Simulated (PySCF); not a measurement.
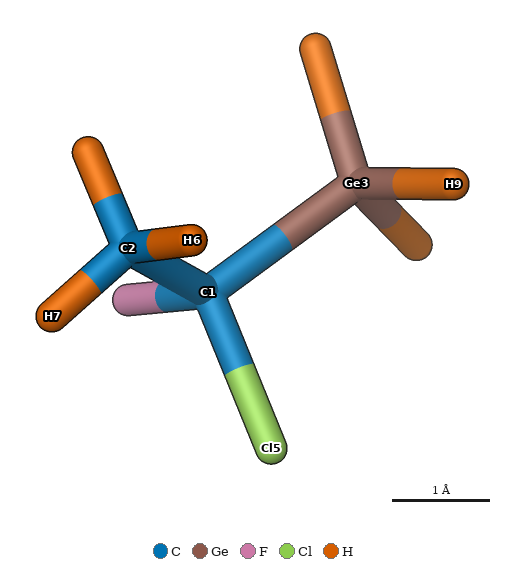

**Figure 1.** The structure as given in the input (stick view, seen at a tilt; atoms are numbered from 1 in the order of the input). Sticks mark near contacts.

**Run report: C2H6ClFGe, geometry relaxation**

The run: geometry relaxation of C2H6ClFGe. Method and program: PBE0-D3(BJ)/def2-SVP geometry optimisation, gas phase (PySCF 2.14.0).

**Input**
```
{"job": {"xc": "PBE0", "basis": "def2-SVP", "d3": "d3bj", "grid": 2, "kind": "geom", "shake": 0.01}, "charge": 0, "multiplicity": 1}
C     -0.196652    -0.614880     0.085651
C     -1.476079     0.233424    -0.047587
Ge     1.518066     0.331977    -0.139654
F     -0.231024    -1.618158    -0.835773
Cl    -0.140570    -1.352202     1.688612
H     -1.450274     1.053105     0.676480
H     -2.346391    -0.374672     0.123198
H     -1.498231     0.660666    -1.056150
H      1.648901     1.365134     0.963865
H      1.609124     0.982501    -1.466641
H      2.595816    -0.695394     0.018296
```

The first line tells a small driver script what to run in PySCF; the rest is the geometry in Å.

Run as:
```bash
OMP_NUM_THREADS=1 python <driver script> task.json out
```

**Output**
```
step   0  E = -2715.71268636  max force = 0.030992
step   1  E = -2715.71640462  max force = 0.005293
step   2  E = -2715.71657725  max force = 0.000826
step   3  E = -2715.71658252  max force = 0.000323
optimisation converged
```

**Trajectory as extended XYZ (Å, eV, eV/Å), 4 frames, from step=0 to step=3**
```
11
Properties=species:S:1:pos:R:3:forces:R:3 step=0 energy=-73898.30623
C    -0.1966   -0.6149    0.0857   -0.8578   0.7515  -0.4137
C    -1.4761    0.2334   -0.0476    1.5937   0.0166  -0.0874
Ge    1.5181    0.3320   -0.1396   -0.1754  -0.0573   0.7383
F    -0.2310   -1.6182   -0.8358   -0.1138  -0.2277  -0.2680
Cl   -0.1406   -1.3522    1.6886   -0.0573  -0.3547   0.7341
H    -1.4503    1.0531    0.6765   -0.0446   0.0967   0.1293
H    -2.3464   -0.3747    0.1232   -0.6820  -0.5228   0.1045
H    -1.4982    0.6607   -1.0561   -0.1192   0.0295  -0.1636
H     1.6489    1.3651    0.9639   -0.0197   0.2861   0.2411
H     1.6091    0.9825   -1.4666   -0.0173   0.4789  -1.0437
H     2.5958   -0.6954    0.0183    0.4935  -0.4968   0.0291
11
Properties=species:S:1:pos:R:3:forces:R:3 step=1 energy=-73898.40741
C    -0.1675   -0.7709    0.2939    0.1805  -0.1377   0.0344
C    -1.3634    0.1247    0.1636   -0.2722   0.0249   0.0059
Ge    1.6008    0.1235    0.0906    0.1476   0.0498   0.0203
F    -0.2506   -1.7649   -0.6434   -0.0126   0.0441   0.0398
Cl   -0.1803   -1.5595    1.9255    0.0056   0.0626  -0.0983
H    -1.3338    0.9375    0.9021    0.0190  -0.0181   0.0047
H    -2.2836   -0.4639    0.3205    0.0734   0.0612  -0.0226
H    -1.3921    0.5608   -0.8472    0.0267  -0.0134   0.0155
H     1.7294    1.2044    1.1906   -0.0070  -0.1300  -0.1361
H     1.6520    0.7843   -1.3115   -0.0085  -0.0842   0.1584
H     2.7074   -0.9453    0.2290   -0.1526   0.1408  -0.0218
11
Properties=species:S:1:pos:R:3:forces:R:3 step=2 energy=-73898.41210
C    -0.1646   -0.7698    0.2933    0.0141  -0.0308   0.0266
C    -1.3676    0.1261    0.1647   -0.0425   0.0025  -0.0035
Ge    1.6029    0.1223    0.0914   -0.0040   0.0122  -0.0134
F    -0.2492   -1.7630   -0.6430   -0.0076   0.0102  -0.0003
Cl   -0.1753   -1.5550    1.9220    0.0005   0.0168  -0.0202
H    -1.3359    0.9357    0.9061    0.0094  -0.0023   0.0044
H    -2.2866   -0.4604    0.3178    0.0179  -0.0026  -0.0044
H    -1.3916    0.5637   -0.8449    0.0110   0.0056   0.0012
H     1.7352    1.1961    1.1810    0.0019   0.0086   0.0093
H     1.6533    0.7754   -1.3029   -0.0009  -0.0063   0.0004
H     2.6977   -0.9404    0.2282    0.0002  -0.0138  -0.0001
11
Properties=species:S:1:pos:R:3:forces:R:3 step=3 energy=-73898.41225
C    -0.1650   -0.7691    0.2937    0.0013  -0.0092   0.0166
C    -1.3679    0.1274    0.1656   -0.0089   0.0064  -0.0020
Ge    1.6029    0.1216    0.0905   -0.0012   0.0049  -0.0037
F    -0.2515   -1.7614   -0.6432   -0.0016  -0.0007  -0.0022
Cl   -0.1755   -1.5534    1.9218    0.0010   0.0045  -0.0072
H    -1.3353    0.9350    0.9092    0.0004  -0.0013   0.0021
H    -2.2859   -0.4602    0.3165    0.0020  -0.0026  -0.0030
H    -1.3895    0.5673   -0.8431    0.0036   0.0052   0.0030
H     1.7381    1.1963    1.1797    0.0011   0.0006   0.0009
H     1.6533    0.7721   -1.3045    0.0008  -0.0010  -0.0047
H     2.6945   -0.9449    0.2274    0.0015  -0.0070   0.0003
```

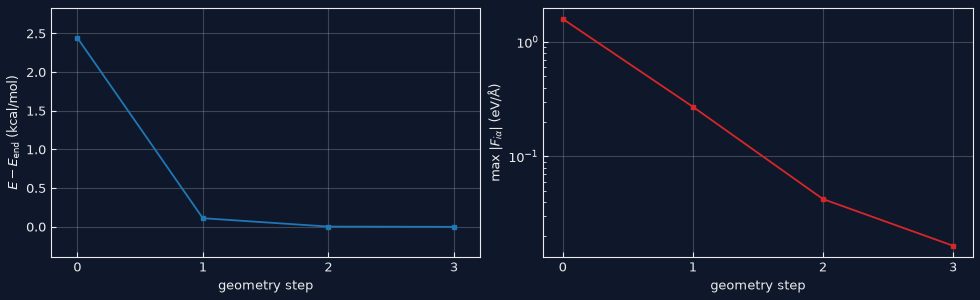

**Figure 2.** Progress of the relaxation, step by step (steps are counted from 0).

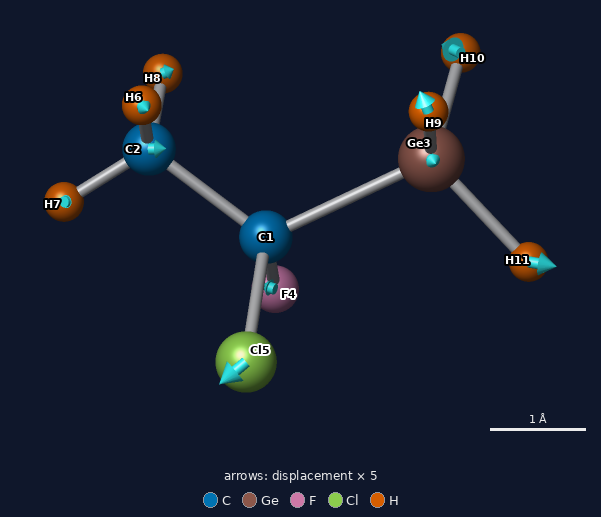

**Figure 3.** The starting structure with the displacements as teal arrows, magnified 5 times (ball-and-stick view, seen on its broad side). The two geometries are laid on each other by the best rigid fit. After 3 geometry steps the energy has fallen by 2.44 kcal/mol. Largest force component: 1.6 eV/Å at the start, 0.017 eV/Å at the end. The atom that moves furthest after the best rigid fit is Cl5 (0.074 Å). Largest moves by element: Cl 0.074 Å, H 0.070 Å, C 0.038 Å, F 0.031 Å, Ge 0.024 Å. Among the contacts that change: Ge3–H10 1.481 → 1.540 Å, C1–Cl5 1.765 → 1.807 Å, C1–C2 1.541 → 1.506 Å, Ge3–H11 1.497 → 1.532 Å. Among the angles that change: C1–Ge3–H10 111.5° → 108.1°. (Atoms are counted from 1 in the order of the input.)

**Results in brief**

```json
{"quantity": "outcome", "value": "converged"}
{"quantity": "total energy", "value": "−2715.716583 hartree"}
{"quantity": "dipole moment", "value": "1.93 D"}
{"quantity": "point group", "value": "C1"}
{"quantity": "hardware", "value": "1 CPU thread, shared host"}
{"quantity": "wall time", "value": "36 s"}
{"quantity": "peak memory", "value": "0.63 GiB"}
```

Hardware: one thread of Arm Neoverse V1. The machine was shared with other jobs.
